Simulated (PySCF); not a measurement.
# C3H8O2Si: core binding energies at several levels of theory, part 2 of 4

PySCF 2.14.0. Atoms count from 0. Earlier steps stand in the parts before.

## Step 5: X-ray photoelectron lines: PBE0, X2C

What the job is given:

```
{"job": {"kind": "xps", "xc": "PBE0"}, "charge": 0, "multiplicity": 1}
C     -2.770783    -0.155305     0.400710
C     -1.788700     0.579391     0.931497
O     -0.462126     0.433574     0.756173
C     -0.015022    -0.615529    -0.084083
Si     1.872985    -0.494062    -0.092588
O      2.307866     1.047497    -0.544107
H     -2.591409    -0.998305    -0.267873
H     -3.804253     0.093229     0.643396
H     -1.991687     1.421264     1.600625
H     -0.425075    -0.492894    -1.105164
H     -0.366787    -1.596806     0.289597
H      2.372601    -0.844046     1.272244
H      2.441121    -1.428808    -1.101746
H      1.816069     1.740663    -0.090722
```

Method: delta-SCF UKS PBE0, pcX-2 on the ionised atom, pcseg-1 elsewhere, spin-free X2C.

The log of the run:

```text
ground state, core basis on atom 0 (C), 159 functions
  cycle   1  E = -559.17936777  |g| = 7.52e-01
  cycle   2  E = -559.04290183  |g| = 1.13e+00
  cycle   3  E = -559.28839314  |g| = 9.64e-02
  cycle   4  E = -559.29006451  |g| = 4.16e-02
  cycle   5  E = -559.29043111  |g| = 1.08e-02
  cycle   6  E = -559.29045436  |g| = 4.53e-03
  cycle   7  E = -559.29046110  |g| = 1.21e-03
  cycle   8  E = -559.29046137  |g| = 3.00e-04
  E(ground) = -559.29086528 Eh
hole in C 1s of atom 0
  cycle   1  E = -548.07966282  |g| = 1.51e+00
  cycle   2  E = -547.59340930  |g| = 1.70e+00
  cycle   3  E = -548.55944516  |g| = 4.66e-01
  cycle   4  E = -548.60803527  |g| = 3.20e-01
  cycle   5  E = -548.64673558  |g| = 4.52e-02
  cycle   6  E = -548.64746297  |g| = 1.56e-02
  cycle   7  E = -548.64760241  |g| = 3.19e-03
  cycle   8  E = -548.64761481  |g| = 2.05e-03
  cycle   9  E = -548.64761962  |g| = 1.15e-03
  cycle  10  E = -548.64762257  |g| = 4.83e-04
  E(ion) = -548.64803427 Eh   <S^2> = 0.7702   hole on atom = 1.000   binding energy = 289.606 eV
ground state, core basis on atom 1 (C), 159 functions
  cycle   1  E = -559.29259341  |g| = 6.05e-02
  cycle   2  E = -559.29247517  |g| = 3.02e-02
  cycle   3  E = -559.29248871  |g| = 2.88e-02
  cycle   4  E = -559.29269139  |g| = 4.75e-03
  cycle   5  E = -559.29269525  |g| = 4.01e-04
  E(ground) = -559.29325023 Eh
hole in C 1s of atom 1
  cycle   1  E = -548.01117701  |g| = 1.51e+00
  cycle   2  E = -545.95437865  |g| = 2.32e+00
  cycle   3  E = -548.39237831  |g| = 5.85e-01
  cycle   4  E = -548.50736587  |g| = 3.84e-01
  cycle   5  E = -548.56318631  |g| = 1.34e-01
  cycle   6  E = -548.56966948  |g| = 6.47e-02
  cycle   7  E = -548.57131950  |g| = 1.34e-02
  cycle   8  E = -548.57146365  |g| = 6.71e-03
  cycle   9  E = -548.57155094  |g| = 4.14e-03
  cycle  10  E = -548.57164226  |g| = 2.46e-03
  cycle  11  E = -548.57168283  |g| = 8.68e-04
  cycle  12  E = -548.57168495  |g| = 3.09e-04
  E(ion) = -548.57219749 Eh   <S^2> = 0.8003   hole on atom = 1.000   binding energy = 291.735 eV
ground state, core basis on atom 2 (O), 159 functions
  cycle   1  E = -559.31810433  |g| = 9.17e-02
  cycle   2  E = -559.31788656  |g| = 4.52e-02
  cycle   3  E = -559.31783828  |g| = 4.80e-02
  cycle   4  E = -559.31824569  |g| = 4.96e-03
  cycle   5  E = -559.31825091  |g| = 5.60e-04
  cycle   6  E = -559.31825247  |g| = 1.39e-04
  E(ground) = -559.31891636 Eh
hole in O 1s of atom 2
  cycle   1  E = -538.69802864  |g| = 2.24e+00
  cycle   2  E = -538.15977815  |g| = 2.24e+00
  cycle   3  E = -539.42598521  |g| = 4.79e-01
  cycle   4  E = -539.46576506  |g| = 3.39e-01
  cycle   5  E = -539.52589739  |g| = 4.84e-02
  cycle   6  E = -539.52676198  |g| = 9.94e-03
  cycle   7  E = -539.52680955  |g| = 2.51e-03
  cycle   8  E = -539.52681313  |g| = 9.70e-04
  cycle   9  E = -539.52681349  |g| = 6.10e-04
  cycle  10  E = -539.52681391  |g| = 2.09e-04
  E(ion) = -539.52754605 Eh   <S^2> = 0.7588   hole on atom = 1.000   binding energy = 538.551 eV
ground state, core basis on atom 3 (C), 159 functions
  cycle   1  E = -559.29136176  |g| = 7.55e-02
  cycle   2  E = -559.29065135  |g| = 7.95e-02
  cycle   3  E = -559.29167208  |g| = 2.57e-02
  cycle   4  E = -559.29178638  |g| = 8.85e-03
  cycle   5  E = -559.29180742  |g| = 7.26e-04
  cycle   6  E = -559.29180689  |g| = 1.84e-04
  E(ground) = -559.29213895 Eh
hole in C 1s of atom 3
  cycle   1  E = -548.02089828  |g| = 1.51e+00
  cycle   2  E = -547.30508987  |g| = 1.86e+00
  cycle   3  E = -548.53861128  |g| = 3.25e-01
  cycle   4  E = -548.57325325  |g| = 1.62e-01
  cycle   5  E = -548.58289822  |g| = 5.04e-02
  cycle   6  E = -548.58387817  |g| = 1.27e-02
  cycle   7  E = -548.58396105  |g| = 3.91e-03
  cycle   8  E = -548.58396840  |g| = 2.63e-03
  cycle   9  E = -548.58397306  |g| = 7.44e-04
  cycle  10  E = -548.58397351  |g| = 2.23e-04
  E(ion) = -548.58434115 Eh   <S^2> = 0.7651   hole on atom = 1.000   binding energy = 291.374 eV
ground state, core basis on atom 4 (Si), 170 functions
  cycle   1  E = -559.36344296  |g| = 2.10e-01
  cycle   2  E = -559.36356194  |g| = 3.45e-02
  cycle   3  E = -559.36360321  |g| = 2.51e-02
  cycle   4  E = -559.36371830  |g| = 5.68e-03
  cycle   5  E = -559.36372572  |g| = 1.04e-03
  cycle   6  E = -559.36372530  |g| = 2.26e-04
  E(ground) = -559.36396976 Eh
hole in Si 1s of atom 4
  cycle   1  E = -490.49038167  |g| = 4.38e+00
  cycle   2  E = -489.38344893  |g| = 2.28e+00
  cycle   3  E = -487.49055605  |g| = 2.12e+00
  cycle   4  E = -491.36734126  |g| = 6.59e-01
  cycle   5  E = -491.52119425  |g| = 3.08e-01
  cycle   6  E = -491.55517000  |g| = 7.42e-02
  cycle   7  E = -491.55768563  |g| = 2.12e-02
  cycle   8  E = -491.55784196  |g| = 1.13e-02
  cycle   9  E = -491.55789520  |g| = 3.65e-03
  cycle  10  E = -491.55790028  |g| = 1.06e-03
  cycle  11  E = -491.55790111  |g| = 2.90e-04
  E(ion) = -491.55809957 Eh   <S^2> = 0.7518   hole on atom = 1.000   binding energy = 1845.092 eV
hole in Si 2p of atom 4
  cycle   1  E = -555.10264232  |g| = 1.22e+00
  cycle   2  E = -554.68366810  |g| = 1.16e+00
  cycle   3  E = -555.31109387  |g| = 4.23e-01
  cycle   4  E = -555.41615781  |g| = 8.13e-02
  cycle   5  E = -555.41996965  |g| = 5.10e-02
  cycle   6  E = -555.42106684  |g| = 2.52e-02
  cycle   7  E = -555.42135368  |g| = 5.46e-03
  cycle   8  E = -555.42136871  |g| = 2.11e-03
  cycle   9  E = -555.42137132  |g| = 7.81e-04
  cycle  10  E = -555.42137278  |g| = 3.76e-04
  E(ion) = -555.42158128 Eh   <S^2> = 0.7523   hole on atom = 1.002   binding energy = 107.278 eV
  2p3/2 = 107.046 eV   2p1/2 = 107.663 eV
ground state, core basis on atom 5 (O), 159 functions
  cycle   1  E = -559.32115802  |g| = 9.08e-02
  cycle   2  E = -559.32110467  |g| = 3.19e-02
  cycle   3  E = -559.32104910  |g| = 3.74e-02
  cycle   4  E = -559.32128421  |g| = 2.29e-03
  cycle   5  E = -559.32128438  |g| = 4.00e-04
  E(ground) = -559.32150921 Eh
hole in O 1s of atom 5
  cycle   1  E = -538.74811538  |g| = 2.23e+00
  cycle   2  E = -537.04926293  |g| = 2.40e+00
  cycle   3  E = -539.29621987  |g| = 7.03e-01
  cycle   4  E = -539.52764678  |g| = 2.43e-01
  cycle   5  E = -539.54519993  |g| = 1.59e-01
  cycle   6  E = -539.55554636  |g| = 5.59e-02
  cycle   7  E = -539.55694983  |g| = 7.18e-03
  cycle   8  E = -539.55697032  |g| = 3.08e-03
  cycle   9  E = -539.55697387  |g| = 7.03e-04
  cycle  10  E = -539.55697491  |g| = 2.10e-04
  E(ion) = -539.55716174 Eh   <S^2> = 0.7578   hole on atom = 1.000   binding energy = 537.815 eV
```

It took 69 s on 1 thread of Arm Neoverse V1, shared host; peak memory 0.72 GiB.

The holes in one table. −ε is the ground-state orbital energy:

```
       hole  stands for                                    environment  ΔSCF (eV; 2p as the shell's mean)  −ε (eV)   ⟨S²⟩
  C1s on C0          C0  β carbon of an enol-ether or enamine type C=C                             289.61    278.1  0.770
  C1s on C1          C1                   alkene carbon bearing oxygen                             291.73    280.0  0.800
  O1s on O2          O2                                   ether oxygen                             538.55    524.3  0.759
  C1s on C3          C3                     sp3 CH2 bonded to O and Si                             291.37    279.7  0.765
Si1s on Si4         Si4                    silicon bonded to C, O, 2 H                            1845.09   1807.1  0.752
Si2p on Si4         Si4                    silicon bonded to C, O, 2 H                             107.25     99.9  0.752
  O1s on O5          O5                         oxygen bonded to Si, H                             537.82    523.0  0.758
```

With the spin-orbit splitting: Si4 2p3/2 107.05, 2p1/2 107.66 eV. The table gives each 2p level as the mean over the whole 2p shell (two parts 2p3/2, one part 2p1/2), which differs a little from the single hole in the log.

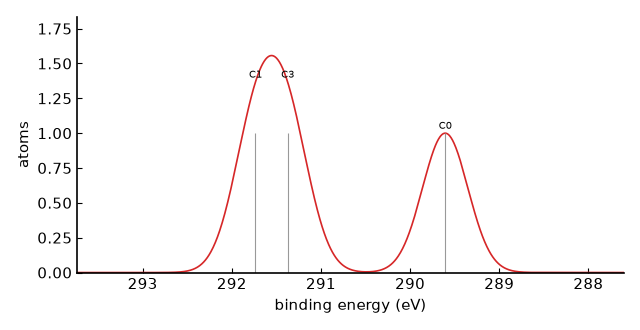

The C1s photoelectron lines, weighted by the number of atoms. Lines are broadened to a width of 0.60 eV (Gaussian).

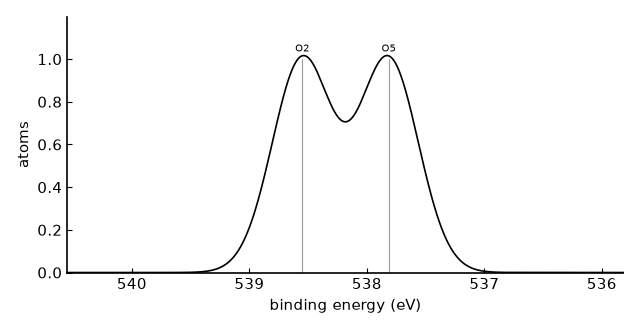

The O1s photoelectron lines, weighted by the number of atoms. Lines are broadened to a width of 0.60 eV (Gaussian).

## Step 6: Core-electron binding energies: PBE, X2C

Same as in step 5 but for these lines:

```diff
@@ -1,2 +1,2 @@
-{"job": {"kind": "xps", "xc": "PBE0"}, "charge": 0, "multiplicity": 1}
+{"job": {"kind": "xps", "xc": "PBE"}, "charge": 0, "multiplicity": 1}
 C     -2.770783    -0.155305     0.400710
```

Method: delta-SCF UKS PBE, pcX-2 on the ionised atom, pcseg-1 elsewhere, spin-free X2C.

The log of the run:

```text
ground state, core basis on atom 0 (C), 159 functions
  cycle   1  E = -559.08719716  |g| = 9.04e-01
  cycle   2  E = -558.51592368  |g| = 1.88e+00
  cycle   3  E = -559.24064751  |g| = 2.32e-01
  cycle   4  E = -559.25164326  |g| = 1.01e-01
  cycle   5  E = -559.25358163  |g| = 4.06e-02
  cycle   6  E = -559.25392845  |g| = 1.97e-02
  cycle   7  E = -559.25402548  |g| = 6.22e-03
  cycle   8  E = -559.25403351  |g| = 1.07e-03
  cycle   9  E = -559.25403088  |g| = 2.43e-04
  E(ground) = -559.25452884 Eh
hole in C 1s of atom 0
  cycle   1  E = -548.05774519  |g| = 1.52e+00
  cycle   2  E = -545.40332071  |g| = 2.40e+00
  cycle   3  E = -548.18640052  |g| = 9.63e-01
  cycle   4  E = -548.55593372  |g| = 3.97e-01
  cycle   5  E = -548.60834339  |g| = 1.96e-01
  cycle   6  E = -548.61956287  |g| = 1.31e-01
  cycle   7  E = -548.62612668  |g| = 1.85e-02
  cycle   8  E = -548.62628291  |g| = 6.39e-03
  cycle   9  E = -548.62630235  |g| = 2.20e-03
  cycle  10  E = -548.62630448  |g| = 7.09e-04
  cycle  11  E = -548.62630443  |g| = 3.90e-04
  E(ion) = -548.62682932 Eh   <S^2> = 0.7649   hole on atom = 1.000   binding energy = 289.194 eV
ground state, core basis on atom 1 (C), 159 functions
  cycle   1  E = -559.25571221  |g| = 7.53e-02
  cycle   2  E = -559.25516688  |g| = 5.26e-02
  cycle   3  E = -559.25488785  |g| = 6.05e-02
  cycle   4  E = -559.25579619  |g| = 1.75e-02
  cycle   5  E = -559.25586222  |g| = 1.61e-03
  cycle   6  E = -559.25586147  |g| = 3.22e-04
  E(ground) = -559.25655098 Eh
hole in C 1s of atom 1
  cycle   1  E = -547.99242415  |g| = 1.53e+00
  cycle   2  E = -543.03504864  |g| = 3.23e+00
  cycle   3  E = -548.14193052  |g| = 9.28e-01
  cycle   4  E = -548.38966127  |g| = 6.27e-01
  cycle   5  E = -548.52430795  |g| = 2.48e-01
  cycle   6  E = -548.53181138  |g| = 2.15e-01
  cycle   7  E = -548.55293921  |g| = 3.24e-02
  cycle   8  E = -548.55331602  |g| = 1.66e-02
  cycle   9  E = -548.55347086  |g| = 3.82e-03
  cycle  10  E = -548.55347971  |g| = 1.45e-03
  cycle  11  E = -548.55347983  |g| = 7.71e-04
  cycle  12  E = -548.55348106  |g| = 3.10e-04
  E(ion) = -548.55412629 Eh   <S^2> = 0.7733   hole on atom = 1.000   binding energy = 291.228 eV
ground state, core basis on atom 2 (O), 159 functions
  cycle   1  E = -559.28052102  |g| = 1.15e-01
  cycle   2  E = -559.27942040  |g| = 8.44e-02
  cycle   3  E = -559.27870469  |g| = 1.02e-01
  cycle   4  E = -559.28065222  |g| = 1.81e-02
  cycle   5  E = -559.28074131  |g| = 9.71e-04
  cycle   6  E = -559.28073991  |g| = 3.86e-04
  E(ground) = -559.28156683 Eh
hole in O 1s of atom 2
  cycle   1  E = -538.66875971  |g| = 2.26e+00
  cycle   2  E = -536.15077494  |g| = 3.11e+00
  cycle   3  E = -538.94219187  |g| = 1.01e+00
  cycle   4  E = -539.24330296  |g| = 7.21e-01
  cycle   5  E = -539.47424358  |g| = 2.24e-01
  cycle   6  E = -539.49508407  |g| = 9.29e-02
  cycle   7  E = -539.49866015  |g| = 3.10e-02
  cycle   8  E = -539.49902640  |g| = 1.17e-02
  cycle   9  E = -539.49908447  |g| = 1.37e-03
  cycle  10  E = -539.49908649  |g| = 2.48e-04
  E(ion) = -539.50000712 Eh   <S^2> = 0.7570   hole on atom = 1.000   binding energy = 538.284 eV
ground state, core basis on atom 3 (C), 159 functions
  cycle   1  E = -559.25458134  |g| = 8.74e-02
  cycle   2  E = -559.25271617  |g| = 1.12e-01
  cycle   3  E = -559.25449767  |g| = 5.13e-02
  cycle   4  E = -559.25486069  |g| = 2.64e-02
  cycle   5  E = -559.25505827  |g| = 2.34e-03
  cycle   6  E = -559.25505987  |g| = 6.06e-04
  cycle   7  E = -559.25506190  |g| = 1.01e-04
  E(ground) = -559.25545882 Eh
hole in C 1s of atom 3
  cycle   1  E = -547.99808422  |g| = 1.53e+00
  cycle   2  E = -544.98032535  |g| = 2.73e+00
  cycle   3  E = -547.85908740  |g| = 1.25e+00
  cycle   4  E = -548.43081537  |g| = 5.75e-01
  cycle   5  E = -548.52176976  |g| = 2.95e-01
  cycle   6  E = -548.55337513  |g| = 1.40e-01
  cycle   7  E = -548.56305755  |g| = 3.33e-02
  cycle   8  E = -548.56363205  |g| = 5.97e-03
  cycle   9  E = -548.56364989  |g| = 9.69e-04
  cycle  10  E = -548.56365065  |g| = 3.56e-04
  E(ion) = -548.56410871 Eh   <S^2> = 0.7622   hole on atom = 1.000   binding energy = 290.926 eV
ground state, core basis on atom 4 (Si), 170 functions
  cycle   1  E = -559.32715874  |g| = 2.69e-01
  cycle   2  E = -559.32715602  |g| = 5.44e-02
  cycle   3  E = -559.32708410  |g| = 4.86e-02
  cycle   4  E = -559.32750287  |g| = 1.48e-02
  cycle   5  E = -559.32755142  |g| = 3.71e-03
  cycle   6  E = -559.32755333  |g| = 1.21e-03
  cycle   7  E = -559.32755488  |g| = 3.12e-04
  E(ground) = -559.32785982 Eh
hole in Si 1s of atom 4
  cycle   1  E = -490.48796481  |g| = 4.42e+00
  cycle   2  E = -488.77491457  |g| = 2.72e+00
  cycle   3  E = -481.56118800  |g| = 3.15e+00
  cycle   4  E = -491.10793370  |g| = 1.01e+00
  cycle   5  E = -491.41280230  |g| = 6.20e-01
  cycle   6  E = -491.54891158  |g| = 1.73e-01
  cycle   7  E = -491.56065035  |g| = 9.47e-02
  cycle   8  E = -491.56435849  |g| = 4.28e-02
  cycle   9  E = -491.56515799  |g| = 1.08e-02
  cycle  10  E = -491.56521692  |g| = 3.05e-03
  cycle  11  E = -491.56522138  |g| = 4.31e-04
  E(ion) = -491.56546797 Eh   <S^2> = 0.7514   hole on atom = 1.000   binding energy = 1843.909 eV
hole in Si 2p of atom 4
  cycle   1  E = -555.07582747  |g| = 1.23e+00
  cycle   2  E = -553.33226843  |g| = 1.75e+00
  cycle   3  E = -555.07451367  |g| = 7.25e-01
  cycle   4  E = -555.37405440  |g| = 1.94e-01
  cycle   5  E = -555.37236695  |g| = 2.32e-01
  cycle   6  E = -555.39531672  |g| = 7.11e-02
  cycle   7  E = -555.39767155  |g| = 2.40e-02
  cycle   8  E = -555.39791080  |g| = 8.61e-03
  cycle   9  E = -555.39794170  |g| = 2.64e-03
  cycle  10  E = -555.39794375  |g| = 7.68e-04
  cycle  11  E = -555.39794459  |g| = 1.83e-04
  E(ion) = -555.39820438 Eh   <S^2> = 0.7514   hole on atom = 1.002   binding energy = 106.931 eV
  2p3/2 = 106.691 eV   2p1/2 = 107.315 eV
ground state, core basis on atom 5 (O), 159 functions
  cycle   1  E = -559.28411925  |g| = 1.14e-01
  cycle   2  E = -559.28376942  |g| = 5.38e-02
  cycle   3  E = -559.28327787  |g| = 7.66e-02
  cycle   4  E = -559.28430919  |g| = 8.74e-03
  cycle   5  E = -559.28432647  |g| = 3.69e-03
  cycle   6  E = -559.28433049  |g| = 4.60e-04
  E(ground) = -559.28461471 Eh
hole in O 1s of atom 5
  cycle   1  E = -538.71846560  |g| = 2.24e+00
  cycle   2  E = -536.36153308  |g| = 2.76e+00
  cycle   3  E = -539.17963549  |g| = 8.08e-01
  cycle   4  E = -539.44053686  |g| = 4.08e-01
  cycle   5  E = -539.47649593  |g| = 3.33e-01
  cycle   6  E = -539.52471639  |g| = 1.00e-01
  cycle   7  E = -539.52959837  |g| = 1.44e-02
  cycle   8  E = -539.52968508  |g| = 6.50e-03
  cycle   9  E = -539.52970643  |g| = 1.68e-03
  cycle  10  E = -539.52970753  |g| = 5.56e-04
  cycle  11  E = -539.52970720  |g| = 2.45e-04
  E(ion) = -539.52991335 Eh   <S^2> = 0.7564   hole on atom = 1.000   binding energy = 537.553 eV
```

It took 37 s on 1 thread of Arm Neoverse V1, shared host; peak memory 0.69 GiB.

Binding energies by hole, beside the orbital energy of the ground state; the difference holds orbital relaxation and, for a density functional, its self-interaction error:

```
       hole  stands for                                    environment  ΔSCF (eV; 2p as the shell's mean)  −ε (eV)   ⟨S²⟩
  C1s on C0          C0  β carbon of an enol-ether or enamine type C=C                             289.19    268.8  0.765
  C1s on C1          C1                   alkene carbon bearing oxygen                             291.23    270.6  0.773
  O1s on O2          O2                                   ether oxygen                             538.28    511.9  0.757
  C1s on C3          C3                     sp3 CH2 bonded to O and Si                             290.93    270.4  0.762
Si1s on Si4         Si4                    silicon bonded to C, O, 2 H                            1843.91   1783.9  0.751
Si2p on Si4         Si4                    silicon bonded to C, O, 2 H                             106.90     94.4  0.751
  O1s on O5          O5                         oxygen bonded to Si, H                             537.55    510.6  0.756
```

With the spin-orbit splitting: Si4 2p3/2 106.69, 2p1/2 107.32 eV. The table gives each 2p level as the mean over the whole 2p shell (two parts 2p3/2, one part 2p1/2), which differs a little from the single hole in the log.

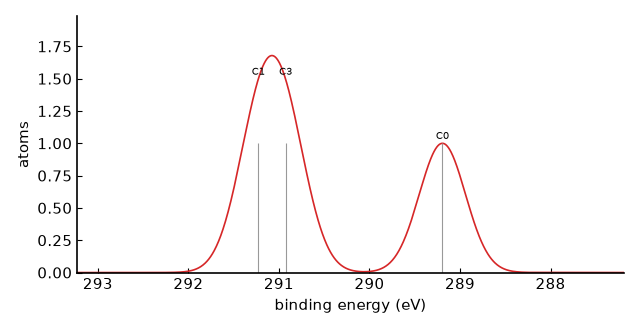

The C1s photoelectron lines, weighted by the number of atoms. Lines are broadened to a width of 0.60 eV (Gaussian).

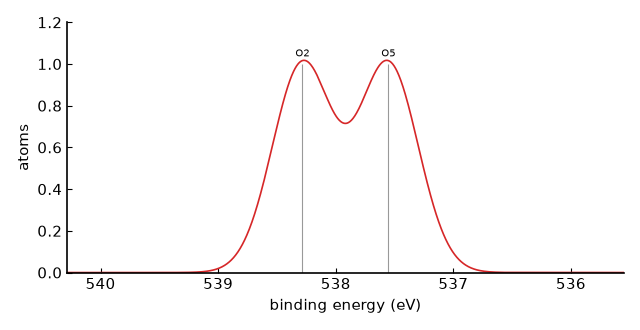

The O1s photoelectron lines, weighted by the number of atoms. Lines are broadened to a width of 0.60 eV (Gaussian).

(Part 2 of 4 ends here.)
